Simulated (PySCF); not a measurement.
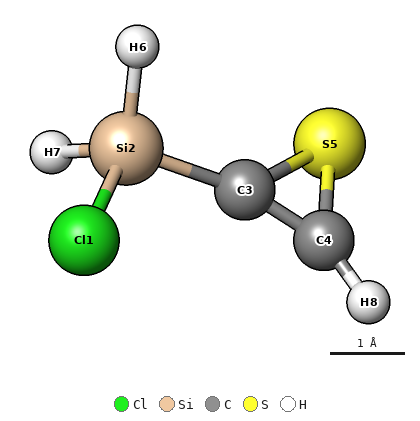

Figure 1. The structure as given in the input (ball-and-stick view, seen at a tilt; atoms are numbered from 1 in the order of the input).

C2H3ClSSi: excited-state calculation

The run: excited-state calculation of C2H3ClSSi, SMILES Cl[SiH2]C1=CS1. Method and program: TDDFT (B3LYP)/def2-SVP, RKS (PySCF 2.14.0).

The geometry comes from this level: PBE0-D4/def2-TZVP.

**The program's output**
```
converged SCF energy = -1225.48503617975
total energy: -1225.48503618 hartree
Excitation energies (eV)
[3.18944611 3.24282327]

** Singlet excitation energies and oscillator strengths **
state   eV      nm      f
  1    3.1894    388.7   0.02143
  2    3.2428    382.3   0.00014
```

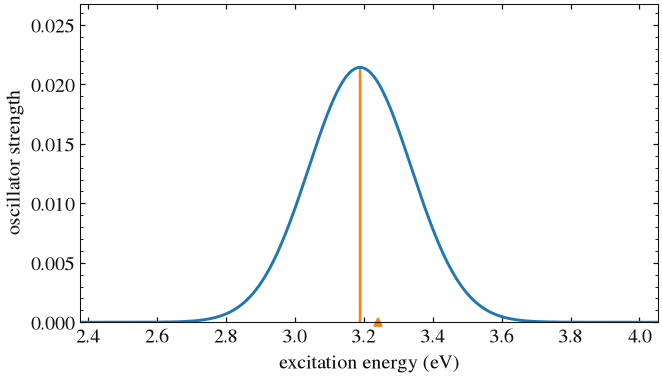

Figure 2. Computed excitations as sticks (degenerate states added up, dark ones marked on the axis), with a Gaussian envelope of 0.35 eV full width at half maximum, scaled to the tallest. Of the 2 states the lowest lies at 3.19 eV (f = 0.021); the strongest line is at 3.19 eV, or 389 nm (f = 0.021).

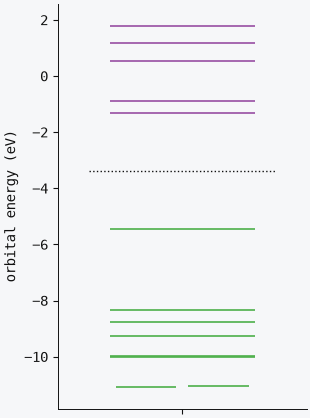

Figure 3. Orbital energies near the frontier; the dotted line parts filled from empty levels, and levels within 0.02 eV of each other stand side by side. Highest filled −5.44 eV, lowest empty −1.31 eV, 4.13 eV apart.

This output came from the following input.

**The input (calc.py)**
```python
# Cl[SiH2]C1=CS1
from pyscf import gto, dft, tdscf

mol = gto.M(
    atom='''
Cl      -2.380000       0.899000       0.713200
Si      -0.453800       1.166500       0.070300
C        0.351100      -0.461700      -0.088600
C        0.538800      -1.728300      -0.069800
S        2.087500      -1.027100      -0.617200
H        0.285000       1.973500       1.064700
H       -0.468000       1.827500      -1.252200
H        0.131400      -2.706200       0.124200
''',
    spin=0,
    basis='def2-svp',
    max_memory=1860,
    verbose=3,
)

mf = dft.RKS(mol, xc='b3lyp')
mf.grids.level = 4
mf.conv_tol = 1e-10
mf.kernel()
if not mf.converged:
    mf = mf.newton().run(mf.mo_coeff, mf.mo_occ)

e_tot = mf.e_tot
print(f'total energy: {e_tot:.8f} hartree')

td = mf.TDDFT()
td.nstates = 2
td.kernel()
td.analyze()
roots = td.e * 27.211386
osc = td.oscillator_strength()
print('state   eV      nm      f')
for i, (w, f) in enumerate(zip(roots, osc), 1):
    print('%3d %9.4f %8.1f %9.5f' % (i, w, 1239.842 / w, f))
```

Command:
```bash
OMP_NUM_THREADS=1 python calc.py
```

**Key numbers**

| quantity | value |
| --- | --- |
| outcome | converged |
| total energy | −1225.485036 hartree |
| basis functions | 97 |
| HOMO | −5.44 eV |
| LUMO | −1.31 eV |
| dipole moment | 0.76 D |
| lowest excitation | 3.19 eV |
| hardware | 1 thread of Intel Xeon (Sapphire Rapids), 16 GiB of memory available, shared host |
| wall time | 4.5 min |
| peak memory | 0.76 GiB |
